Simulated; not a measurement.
# N₂ (singlet): trial inputs and their diagnosis

1 input is run for N₂ (singlet) as typed; the log has to tell whether the result can be used and what must change.

The runs use an electronic-structure code, Gaussian basis; the settings change from run to run.

18 further runs of the same task are left out: 8 that didn't finish, 10 set aside as unsound or not needed.

## Step 1: The geometry

The geometry is a PBE0/def2-TZVP stationary point (not a proven minimum) of the parent state, kept for this charge and spin.

2 atoms, charge 0, spin multiplicity 1.

Atoms are counted from 1 here; the program's logs count them from 0.

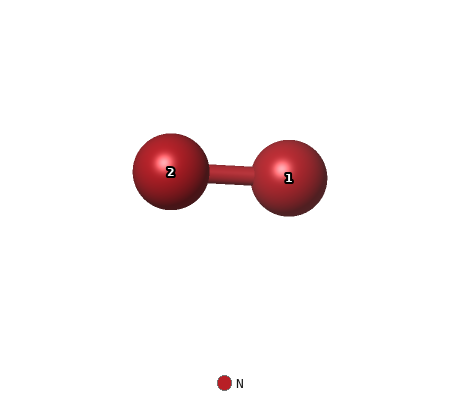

The structure; nitrogen red; atoms are numbered from 1 in the order of the file.

## Step 2: Attempt 1

The input, in.yaml:

```yaml
crystal:
  periodic: [false, false, false]
  atoms:
    - {symbol: N, position_ang: [0.000000, 0.000000, 0.000000]}
    - {symbol: N, position_ang: [0.000000, 0.000000, 1.266308]}
basis:
  gaussian: {orbitals: def2-SVPD}
magnetization: {spin_polarized: false}
hamiltonian: {xc: {name: B3LYP}}
correlation: {method: fic_mrcisd_q, electrons: valence}
scf: {lower_state_search: off}
output: {forces: true}
```

On the command line:

```
dft run in.yaml --threads 1 --pin off --events-out ev --progress --plain --max-ram 2393MiB
```

Log:

```text
Error: this correlation method needs an active space: name one as the reference
```

Wall time 0.03 s (1 thread of Arm Neoverse V2, shared host).

What is wrong: The run was refused. This method needs an active space and has none. Cure: add an active_space block.

## Step 3: Summary

```
attempt                     level    ended                                           cause    time
      1  'fic_mrcisd_q'/def2-SVPD  refused  this method needs an active space and has none  0.03 s
```

1 refused.
